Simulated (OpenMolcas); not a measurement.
# A workflow on SiH (SMILES [SiH])

Wanted: a series of 9 runs (ROHF/cc-pVDZ, CASSCF(5,5)/cc-pVDZ, CASPT2(5,5)/cc-pVDZ, CASPT2[IPEA 0](5,5)/cc-pVDZ, SC-NEVPT2(5,5)/cc-pVDZ, PC-NEVPT2(5,5)/cc-pVDZ, MC-PDFT[tPBE](5,5)/cc-pVDZ, MRCI(5,5)/cc-pVDZ, and more) of SiH. 

The results are computed with OpenMolcas 26.06.

1 further run of the same task is left out (set aside as unsound or not needed).

## 1. The system as given

SiH: 2 atoms, total charge 0, spin state doublet. SMILES: `[SiH]`. The Si1–H2 distance was set to 1.896 Å, away from the relaxed value.

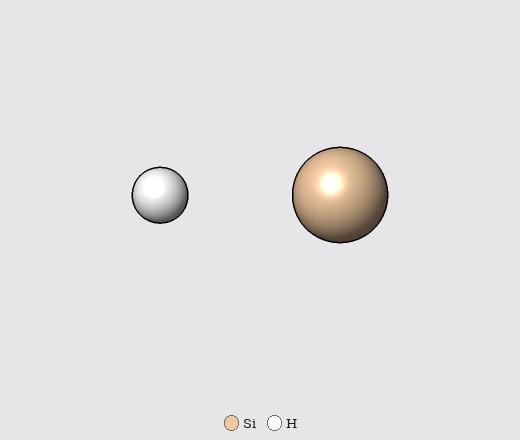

Viewed from a chosen angle; silicon light orange, hydrogen white.

## 2. A single-point energy at ROHF/cc-pVDZ (run 1)

Contents of step1.input:

```
&GATEWAY
  BASLIB=$CurrDir
  COORD
  2
  bohr
  Si     0.00000000     0.00000000    -0.71647076
  H      0.00000000     0.00000000     2.86588305
  BASIS=cc-pVDZ
  GROUP=NoSym

&SEWARD

&SCF
  UHF
  SPIN=2
  PRORBITALS=1 1

&RASSCF
  FILEORB=$Project.UnaOrb
  SPIN=2
  NACTEL=1 0 0
  INACTIVE=7
  RAS2=1
  OUTORBITALS=Canonical
  ORBLISTING=Nothing
```

The basis set cc-pVDZ is read from a file made from the Basis Set Exchange's data (not shown).

Started as:

```console
$ export MOLCAS_MEM=1860
$ pymolcas step1.input > step1.log
```

Output:

```text
--- Start Module: gateway ---
[...]
--- Stop Module: gateway /rc=_RC_ALL_IS_WELL_ ---
[...]
      Basis functions           23
[...]
--- Start Module: scf ---
[...]
       Convergence after  11 Iterations
[...]
::    Total SCF energy                               -289.4047051071
[...]
      Total spin, S                                     0.5081710495
[...]
--- Stop Module: scf /rc=_RC_ALL_IS_WELL_ ---
--- Start Module: rasscf ---
[...]
      Number of active orbitals                  1
[...]
      Spin quantum number                      0.5
[...]
      Active orbitals                            1
[...]
      Number of CSFs                             1
[...]
      Number of root(s) required                 1
[...]
      Convergence after  7 iterations
[...]
      printout of CI-coefficients larger than  0.05 for root  1
      energy=    -289.400508
      conf/sym  1     Coeff  Weight
             1  u   1.00000 1.00000
      Natural orbitals and occupation numbers for root  1
      sym 1:   1.000000
      ************************************************************************************************************************
      *                                                    Final results                                                     *
[...]
::    RASSCF root number  1 Total energy:   -289.40050802
[...]
      Total electronic charge=   15.000000
      Total            charge=   -0.000000
[...]
      Dipole Moment (debye):
      Origin of the operator (angstrom)=    0.0000    0.0000   -0.3132
                   X= -7.6116E-13               Y= -8.5914E-13               Z= -8.9068E-01           Total=  8.9068E-01
      Quadrupole Moment (debye*angstrom):
[...]
--- Stop Module: rasscf /rc=_RC_ALL_IS_WELL_ ---
[...]
```

Wall time 3 s (1 thread of Intel Xeon Platinum 8259CL at 2.50GHz (Skylake/Cascade Lake), shared host); peak memory 0.37 GiB.

## 3. A single-point energy at CASSCF(5,5)/cc-pVDZ (run 2)

Contents of step2.inp:

```
* HSi CASSCF
>>> EXPORT MOLCAS_PRINT=2

&GATEWAY
  BasLib=$CurrDir
  Coord
  2
  bohr
  Si     0.00000000     0.00000000    -0.71647076
  H      0.00000000     0.00000000     2.86588305
  Basis=cc-pVDZ
  Group=NoSym

&SEWARD

&RASSCF
  FileOrb=$CurrDir/step1.RasOrb
  Spin=2
  Nactel=5 0 0
  Inactive=5
  Ras2=5
  OrbListing=Nothing
  OrbAppear=Compact
```

The basis set cc-pVDZ is read from a file made from the Basis Set Exchange's data (not shown).

Started as:

```console
$ export MOLCAS_MEM=1860
$ pymolcas step2.inp > step2.log
```

Output:

```text
--- Start Module: gateway ---
[...]
--- Stop Module: gateway /rc=_RC_ALL_IS_WELL_ ---
--- Start Module: seward ---
[...]
      Basis functions           23
--- Stop Module: seward /rc=_RC_ALL_IS_WELL_ ---
[...]
--- Start Module: rasscf ---
[...]
      Number of active orbitals                  5
[...]
      Spin quantum number                      0.5
[...]
      Active orbitals                            5
[...]
      Number of CSFs                            75
[...]
      Number of root(s) required                 1
[...]
      Convergence after 13 iterations
[...]
      printout of CI-coefficients larger than  0.05 for root  1
      energy=    -289.440801
      conf/sym  11111     Coeff  Weight
             1  22u00  -0.96959 0.94011
            30  20u20  -0.11317 0.01281
            33  20u02  -0.12467 0.01554
            34  udu20  -0.10827 0.01172
            37  udu02   0.09065 0.00822
            38  02u20  -0.05463 0.00298
[...]
      Natural orbitals and occupation numbers for root  1
      sym 1:   1.961041   1.920951   1.000000   0.056989   0.061019
      ************************************************************************************************************************
      *                                                    Final results                                                     *
[...]
::    RASSCF root number  1 Total energy:   -289.44080075
[...]
      Total electronic charge=   15.000000
      Total            charge=   -0.000000
[...]
      Dipole Moment (debye):
      Origin of the operator (angstrom)=    0.0000    0.0000   -0.3132
                   X= -3.1625E-14               Y= -1.8083E-13               Z= -6.3320E-01           Total=  6.3320E-01
      Quadrupole Moment (debye*angstrom):
[...]
--- Stop Module: rasscf /rc=_RC_ALL_IS_WELL_ ---
[...]
```

Run time: 3 s. Hardware: 1 thread of Intel Xeon Platinum 8259CL at 2.50GHz (Skylake/Cascade Lake), shared host; peak memory 0.37 GiB.

Runs 3 to 5 aren't shown in full; the table further down has their settings and results.

## 4. A single-point energy at PC-NEVPT2(5,5)/cc-pVDZ (run 6)

Contents of step6.inp:

```
&GATEWAY
  BasLib = $CurrDir
  Coord
  2
  bohr
  Si     0.00000000     0.00000000    -0.71647076
  H      0.00000000     0.00000000     2.86588305
  Basis = cc-pVDZ
  Group = NoSym

&SEWARD

&RASSCF
  FileOrb = $CurrDir/step2.RasOrb
  Spin = 2
  Nactel = 5 0 0
  Inactive = 5
  Ras2 = 5
  OrbListing = Nothing
  OrbAppear = Compact

&CASPT2
  PC-NEVPT2
  Frozen = 5
```

The basis set cc-pVDZ is read from a file made from the Basis Set Exchange's data (not shown).

Started as:

```console
$ export MOLCAS_MEM=1860
$ pymolcas step6.inp > step6.log
```

Output:

```text
--- Start Module: gateway ---
[...]
--- Stop Module: gateway /rc=_RC_ALL_IS_WELL_ ---
[...]
      Basis functions           23
[...]
--- Start Module: rasscf ---
[...]
      Number of active orbitals                  5
[...]
      Spin quantum number                      0.5
[...]
      Active orbitals                            5
[...]
      Number of CSFs                            75
[...]
      Number of root(s) required                 1
[...]
      Convergence after  4 iterations
[...]
      printout of CI-coefficients larger than  0.05 for root  1
      energy=    -289.440801
      conf/sym  11111     Coeff  Weight
             1  22u00  -0.96959 0.94011
            30  20u20  -0.11317 0.01281
            33  20u02  -0.12467 0.01554
            34  udu20  -0.10827 0.01172
            37  udu02   0.09065 0.00822
            38  02u20  -0.05463 0.00298
[...]
      Natural orbitals and occupation numbers for root  1
      sym 1:   1.961041   1.920951   1.000000   0.056988   0.061020
      ************************************************************************************************************************
      *                                                    Final results                                                     *
[...]
::    RASSCF root number  1 Total energy:   -289.44080075
[...]
      Total electronic charge=   15.000000
      Total            charge=   -0.000000
[...]
      Dipole Moment (debye):
      Origin of the operator (angstrom)=    0.0000    0.0000   -0.3132
                   X= -2.1041E-14               Y= -1.9204E-13               Z= -6.3321E-01           Total=  6.3321E-01
      Quadrupole Moment (debye*angstrom):
[...]
--- Stop Module: rasscf /rc=_RC_ALL_IS_WELL_ ---
--- Start Module: caspt2 ---
[...]
 ###    WARNING: User changed nr of frozen orbitals.                         ###
 ###############################################################################
[...]
      E2 (Variational):          -0.0424938031
[...]
      E2 (Variational):          -0.0420056652
      Total energy:            -289.4828064117
[...]
      Reference weight:           0.97550
[...]
::    PC-NEVPT2 Root  1     Total energy:   -289.48329455
[...]
--- Stop Module: caspt2 /rc=_RC_ALL_IS_WELL_ ---
[...]
```

Wall time 2.4 s (1 thread of Intel Xeon Platinum 8259CL at 2.50GHz (Skylake/Cascade Lake), shared host); peak memory 0.37 GiB.

Runs 7 to 8 aren't shown in full; the table further down has their settings and results.

## 5. A single-point energy at MRACPF(5,5)/cc-pVDZ (run 9)

Contents of step9.input:

```
* HSi MR-ACPF

&GATEWAY
  BASLIB=$CurrDir
  COORD
  2
  bohr
  Si     0.00000000     0.00000000    -0.71647076
  H      0.00000000     0.00000000     2.86588305
  BASIS=cc-pVDZ
  GROUP=NoSym

&SEWARD

&RASSCF
  FILEORB=$CurrDir/step2.RasOrb
  SPIN=2
  NACTEL=5 0 0
  INACTIVE=5
  RAS2=5
  ORBLISTING=Nothing
  ORBAPPEAR=Compact

&MOTRA
  LUMORB
  FROZEN=5

&GUGA
  ELECTRONS=5
  SPIN=2
  INACTIVE=0
  ACTIVE=5
  CIALL=1

&MRCI
  ACPF
```

The basis set cc-pVDZ is read from a file made from the Basis Set Exchange's data (not shown).

Started as:

```console
$ export MOLCAS_MEM=1860
$ pymolcas step9.input > step9.log
```

Output:

```text
--- Start Module: gateway ---
[...]
--- Stop Module: gateway /rc=_RC_ALL_IS_WELL_ ---
[...]
      Basis functions           23
[...]
      Number of active orbitals                  5
[...]
      Spin quantum number                      0.5
[...]
      Active orbitals                            5
[...]
      Number of CSFs                            75
[...]
      Number of root(s) required                 1
[...]
      Convergence after  4 iterations
[...]
      printout of CI-coefficients larger than  0.05 for root  1
      energy=    -289.440801
      conf/sym  11111     Coeff  Weight
             1  22u00  -0.96959 0.94011
            30  20u20  -0.11317 0.01281
            33  20u02  -0.12467 0.01554
            34  udu20  -0.10827 0.01172
            37  udu02   0.09065 0.00822
            38  02u20  -0.05463 0.00298
[...]
      Natural orbitals and occupation numbers for root  1
      sym 1:   1.961041   1.920951   1.000000   0.056988   0.061020
      ************************************************************************************************************************
      *                                                    Final results                                                     *
[...]
::    RASSCF root number  1 Total energy:   -289.44080075
[...]
      Dipole Moment (debye):
      Origin of the operator (angstrom)=    0.0000    0.0000   -0.3132
                   X= -2.1041E-14               Y= -1.9204E-13               Z= -6.3321E-01           Total=  6.3321E-01
      Quadrupole Moment (debye*angstrom):
[...]
      *** WARNING: Default frozen orbitals is overwritten by user input.
      *** Default values:   2
[...]
--- Start Module: guga ---
[...]
--- Stop Module: guga /rc=_RC_ALL_IS_WELL_ ---
--- Start Module: mrci ---
[...]
       USE THE DEFAULT ACPF G-VALUE GFAC=  0.40000000000000002
[...]
    MR ACPF CALCULATION.
[...]
            REFERENCE CI ENERGY:  -289.44080075
[...]
        ACPF CORRELATION ENERGY:    -0.05995291
                    ACPF ENERGY:  -289.50075365
[...]
      Total electronic charge=   15.000000
      Total            charge=    0.000000
[...]
  ACPF State   1     Total energy:   -289.50075365
[...]
--- Stop Module: mrci /rc=_RC_ALL_IS_WELL_ ---
[...]
```

Run time: 2.5 s. Hardware: 1 thread of Intel Xeon Platinum 8259CL at 2.50GHz (Skylake/Cascade Lake), shared host; peak memory 0.37 GiB.

## 6. Overview of the runs

```
run                        level   active rule  inactive  energy (Eh)  dipole moment (D) of the reference  wall time
  1                 ROHF/cc-pVDZ             –         –  -289.400508                                0.89        3 s
  2          CASSCF(5,5)/cc-pVDZ  full valence         5  -289.440801                                0.63        3 s
  3          CASPT2(5,5)/cc-pVDZ  full valence         5  -289.484396                                0.63      2.6 s
  4  CASPT2[IPEA 0](5,5)/cc-pVDZ  full valence         5  -289.488491                                0.63      2.8 s
  5       SC-NEVPT2(5,5)/cc-pVDZ  full valence         5  -289.482806                                0.63      2.5 s
  6       PC-NEVPT2(5,5)/cc-pVDZ  full valence         5  -289.483295                                0.63      2.4 s
  7   MC-PDFT[tPBE](5,5)/cc-pVDZ  full valence         5  -289.806056                                0.63      2.5 s
  8            MRCI(5,5)/cc-pVDZ  full valence         5  -289.499051                                0.63      2.5 s
  9          MRACPF(5,5)/cc-pVDZ  full valence         5  -289.500754                                0.63      2.5 s
```

## 7. Results

```
                                                  quantity          value
                  run 9, MRACPF(5,5)/cc-pVDZ: total energy  -289.50075 Eh
run 9, MRACPF(5,5)/cc-pVDZ: dipole moment (CASSCF density)         0.63 D
```

What this shows: Below the ROHF energy at the same shape and in the same basis (cc-pVDZ): CASSCF(5,5) -40.3 mEh; CASPT2(5,5) -83.9 mEh; CASPT2[IPEA 0](5,5) -88.0 mEh; SC-NEVPT2(5,5) -82.3 mEh; PC-NEVPT2(5,5) -82.8 mEh; MRCI(5,5) -98.5 mEh. Active-space methods hold only the correlation inside their space unless a perturbation or CI step follows. All runs together took 24 s, the longest 3 s.
